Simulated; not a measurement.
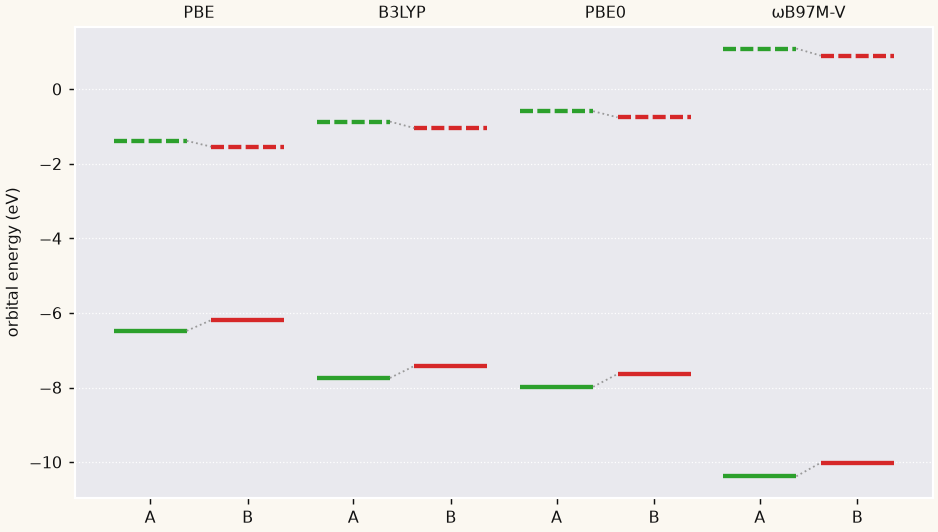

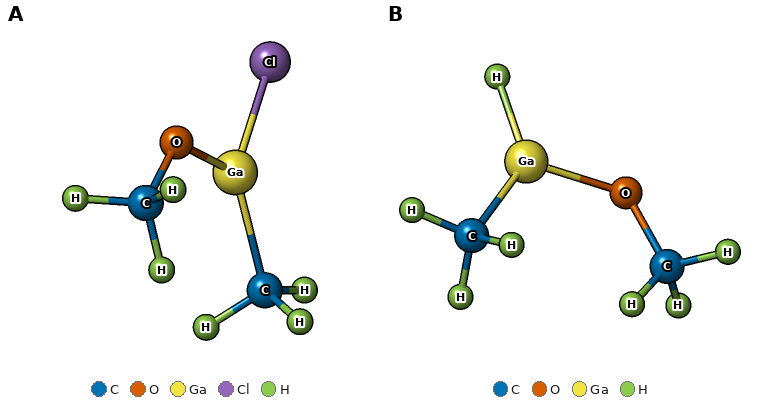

One change: A, C₂H₆ClGaO (SMILES C[O][Ga]([CH3])[Cl]), becomes B, C₂H₇GaO (SMILES C[O][GaH][CH3]). Cl on Ga is replaced by H. HOMO (solid) and LUMO (dashed) computed in def2-TZVPP at PBE0-D4/def2-TZVP geometries, both minima by their frequencies, gas phase. Empty levels above zero depend strongly on the basis.

What does the change do to HOMO and LUMO?

PBE: the HOMO rises by 0.29 eV, the LUMO falls by 0.16 eV, and the separation goes from 5.09 to 4.65 eV. B3LYP: the HOMO rises by 0.32 eV, the LUMO falls by 0.17 eV, and the separation goes from 6.87 to 6.38 eV. PBE0: the HOMO rises by 0.34 eV, the LUMO falls by 0.16 eV, and the separation goes from 7.39 to 6.88 eV. ωB97M-V: the HOMO rises by 0.36 eV, the LUMO falls by 0.19 eV, and the separation goes from 11.47 to 10.92 eV.

Do the functionals agree on the effect?

They agree on the direction for both levels; the HOMO shift lies between 0.29 and 0.36 eV and the LUMO shift between −0.19 and −0.16 eV, while the separations themselves differ by up to 6.4 eV between functionals.

Note: one conformer of each flexible molecule.
